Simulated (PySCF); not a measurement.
The calculation's input:

```
{"job": {"kind": "nmr", "xc": "PBE0", "basis": "pcSseg-1"}, "charge": 0, "multiplicity": 1}
Si     0.520585    -0.012710     0.408023
F      0.482298    -0.015201     2.030279
F      2.094943    -0.026717     0.016252
C     -0.238267     1.558878    -0.203842
H     -1.295258     1.623951     0.097309
H     -0.190898     1.615774    -1.302195
H      0.288899     2.433039     0.207334
C     -0.266098    -1.568994    -0.208440
H     -0.253503    -1.606767    -1.308628
H     -1.313590    -1.633935     0.124223
H      0.268939    -2.452817     0.170585
```

Launched as:

```sh
OMP_NUM_THREADS=1 python probes_run.py task.json out
```

Geometry: PBE0-D3(BJ)/def2-SVP.

These are results of PBE0/pcSseg-1, SCF density, gas phase, non-relativistic (PySCF), not measurements.

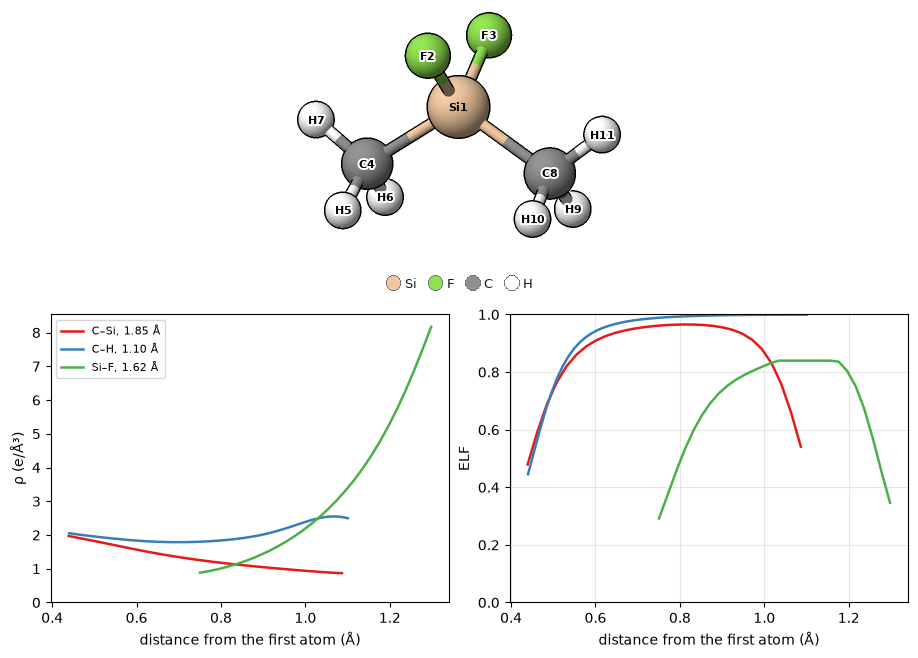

C2H6F2Si. Electron density and electron localisation function along straight lines between neighbouring atoms. The curves leave out the atomic cores. The structure is drawn too.

Compare the contacts.

C–Si (1.85 Å): ρ is about 1 e/Å³ halfway; the ELF peaks at about 0.95 between the atoms (localised, covalent bonding).
C–H (1.10 Å): the density is about 1.9 e/Å³ at the midpoint; the ELF climbs to about 1 towards the hydrogen, as it does in any bond to H (an ordinary covalent bond to hydrogen).
Si–F (1.62 Å): ρ at the midpoint is about 1 e/Å³; the ELF peaks at about 0.85 in the valence shell of F, 0.6 Å from its nucleus, and is about 0.55 at the midpoint.

Time and hardware: the PBE0/pcSseg-1 NMR shielding run behind this (11 atoms in its input) took 30 s of wall time on one thread of AMD EPYC, with a peak memory of 0.66 GiB. The host was shared with other jobs.
